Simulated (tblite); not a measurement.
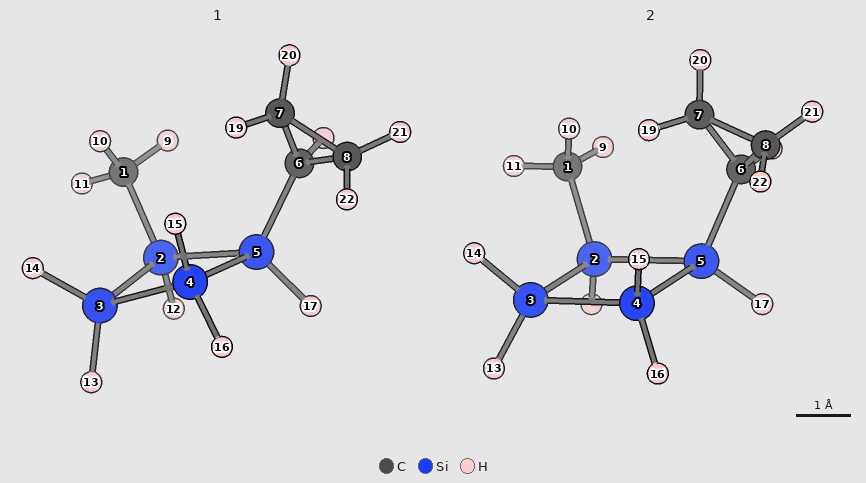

Two geometries of C₄H₁₄Si₄, drawn at one scale. One is the start of a relaxation, the other its converged end. Style: ball-and-stick. Shown from a free direction.

The calculation used GFN2-xTB geometry optimisation, gas phase in tblite 0.8.0. 

**Which of the two is the end point?**

Structure 2 is the relaxed one. An H atom moves most after the best rigid fit: 0.94 Å. By element the largest moves are H 0.94 Å, Si 0.48 Å, C 0.41 Å. Near-neighbour distances that change, for instance: Si–Si 2.218 → 2.376 Å, Si–Si 2.227 → 2.365 Å, Si–Si 2.238 → 2.354 Å, C–Si 1.850 → 1.908 Å. Among the angles between lasting bonds that change: H–Si–H 115.5° → 102.4°, H–Si–H 114.0° → 102.5°, C–Si–H 112.7° → 104.7°. Groups turn about C–Si by about 25°. The energy falls by 0.958 eV in 150 geometry steps.

Cost: the GFN2-xTB geometry optimisation behind this (22 atoms in its input) needed 3.4 s of wall time on one thread of Arm Neoverse N1, with a peak memory of 0.18 GiB. The host was shared, so the time is rough.
